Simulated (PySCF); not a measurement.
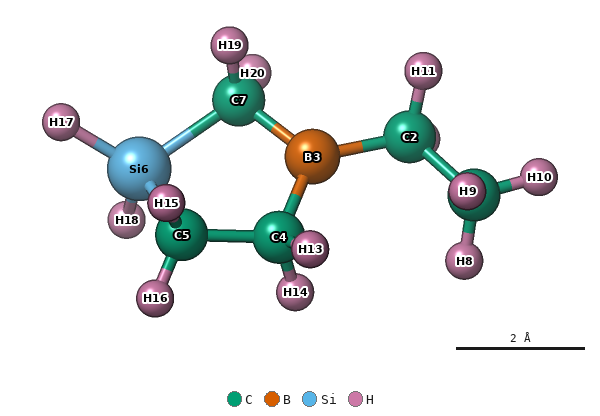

*The input geometry (ball-and-stick view, seen at a tilt; atoms are numbered from 1 in the order of the input).*

## NMR shielding calculation, with input and output: C5H13BSi

The run: NMR shielding calculation of C5H13BSi, SMILES CCB1CC[SiH2]C1. Method and program: GIAO PBE0/pcSseg-1 NMR shielding, non-relativistic, gas phase (PySCF 2.14.0).

The geometry comes from this level: GFN2-xTB. It belongs to a series of runs on one base structure; here: Al replaced by B. Figures and captions count atoms from 1; the log counts them from 0 in places.

Input:
```
{"job": {"kind": "nmr", "xc": "PBE0", "basis": "pcSseg-1"}, "charge": 0, "multiplicity": 1}
C      2.586296    -0.736248     0.772858
C      1.902977     0.270657    -0.154881
B      0.321546     0.279168    -0.149545
C     -0.568631    -0.776894     0.619384
C     -2.066780    -0.432761     0.511763
Si    -2.270928     0.543536    -1.111087
C     -0.523560     1.298087    -1.013382
H      2.276992    -1.750368     0.530088
H      2.323349    -0.541561     1.810346
H      3.669956    -0.679869     0.681011
H      2.275226     1.272446     0.083911
H      2.244370     0.083295    -1.179002
H     -0.284949    -0.947769     1.661027
H     -0.396958    -1.736344     0.117250
H     -2.349222     0.201971     1.353717
H     -2.683740    -1.328100     0.582460
H     -3.361657     1.523681    -1.067231
H     -2.430759    -0.335477    -2.277086
H     -0.594928     2.236225    -0.457373
H     -0.073751     1.567004    -1.968171
```

The first line tells a small driver script what to run in PySCF; the rest is the geometry in Å.

Launched with:
```bash
OMP_NUM_THREADS=1 python <driver script> task.json out
```

Log:
```
coarse grid: 16200 points
cycle   1  E = -512.1493160630  dE =  5.043e-01  |g| = 5.595e-01  |ddm| = 3.846e+00
cycle   2  E = -512.1130960299  dE =  3.622e-02  |g| = 6.663e-01  |ddm| = 1.157e+00
cycle   3  E = -512.2334636114  dE = -1.204e-01  |g| = 4.493e-02  |ddm| = 7.148e-01
cycle   4  E = -512.2339201322  dE = -4.565e-04  |g| = 2.136e-02  |ddm| = 7.335e-02
cycle   5  E = -512.2340331524  dE = -1.130e-04  |g| = 5.072e-03  |ddm| = 2.302e-02
cycle   6  E = -512.2340395377  dE = -6.385e-06  |g| = 9.049e-04  |ddm| = 5.472e-03
final grid: 149016 points
cycle   7  E = -512.2722264485  dE = -4.564e-05  |g| = 8.666e-03  |ddm| = 3.319e-02
cycle   8  E = -512.2722175919  dE =  8.857e-06  |g| = 1.038e-02  |ddm| = 1.769e-02
cycle   9  E = -512.2722463427  dE = -2.875e-05  |g| = 4.638e-04  |ddm| = 1.018e-02
cycle  10  E = -512.2722463862  dE = -4.349e-08  |g| = 2.020e-04  |ddm| = 6.618e-04
cycle  11  E = -512.2722463964  dE = -1.022e-08  |g| = 3.770e-05  |ddm| = 2.023e-04
cycle  12  E = -512.2722463968  dE = -3.552e-10  |g| = 6.934e-06  |ddm| = 5.036e-05
```

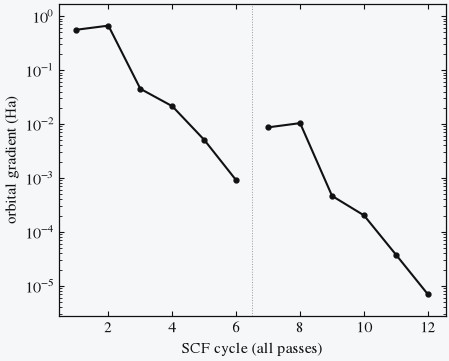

*Convergence of the self-consistent field: orbital gradient against the SCF cycle. The dotted line marks the change from a coarse to the final integration grid.*

The first 6 cycles use a coarse grid, the final grid takes over at cycle 7, and the field converges after 12 cycles in all.

```
converged SCF energy = -512.2722463968

GIAO shielding tensors (ppm)
atom      isotropic    diamagn.    paramagn.     s11        s22        s33       span
  0 C      174.553     246.261     -71.707    165.771    173.051    184.838     19.066
  1 C      162.531     252.518     -89.987    140.732    172.011    174.851     34.119
  2 B        4.960     187.963    -183.003    -47.284    -38.167    100.331    147.615
  3 C      157.987     254.226     -96.239    145.283    159.559    169.117     23.834
  4 C      176.295     250.555     -74.261    156.801    178.039    194.043     37.242
  5 Si     376.456     880.232    -503.775    310.444    387.723    431.202    120.758
  6 C      173.742     257.789     -84.047    152.060    177.560    191.606     39.546
  7 H       30.602      30.706      -0.104     26.349     29.863     35.596      9.247
  8 H       30.622      30.553       0.070     26.611     29.231     36.026      9.415
  9 H       30.518      27.757       2.760     25.252     28.422     37.879     12.627
 10 H       30.141      31.695      -1.555     24.839     30.655     34.929     10.090
 11 H       30.319      31.850      -1.531     25.246     30.533     35.178      9.931
 12 H       29.470      33.140      -3.670     23.156     30.034     35.220     12.063
 13 H       30.670      33.076      -2.406     24.531     30.780     36.699     12.168
 14 H       30.817      30.854      -0.037     25.768     28.797     37.887     12.119
 15 H       30.478      29.556       0.922     24.995     28.404     38.035     13.041
 16 H       27.114      28.771      -1.657     23.640     24.743     32.959      9.319
 17 H       27.581      29.270      -1.688     24.315     25.221     33.208      8.893
 18 H       31.489      31.622      -0.133     26.214     29.629     38.625     12.411
 19 H       30.864      31.871      -1.008     26.174     29.479     36.938     10.764
```

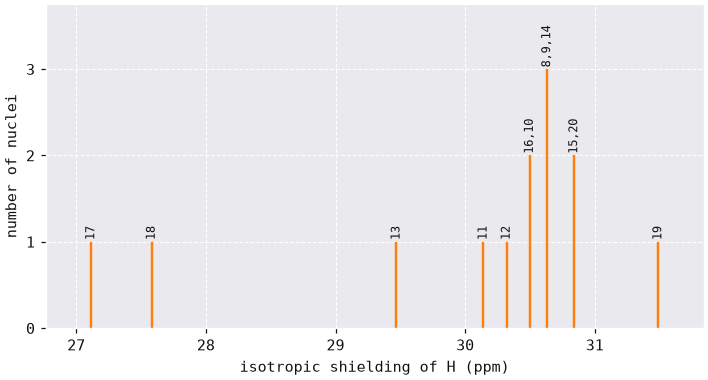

*Isotropic shieldings of the hydrogen nuclei in this fixed geometry, labelled by atom number; shielding grows to the right, so chemical shift grows to the left.*

The least shielded is H17 (27.1 ppm), the most shielded H19 (31.5 ppm).

Key numbers:

```csv
quantity,value
outcome,converged
total energy,−512.272246 hartree
HOMO,−7.88 eV
LUMO,−0.48 eV
dipole moment,0.58 D
"isotropic shielding, C",158.0 to 176.3 ppm
"isotropic shielding, B",5.0 ppm
"isotropic shielding, Si",376.5 ppm
"isotropic shielding, H",27.1 to 31.5 ppm
hardware,"1 CPU thread, shared host"
wall time,79 s
peak memory,0.85 GiB
```

Hardware used: one thread of Intel Xeon at 2.5 GHz. The machine was shared with other jobs.
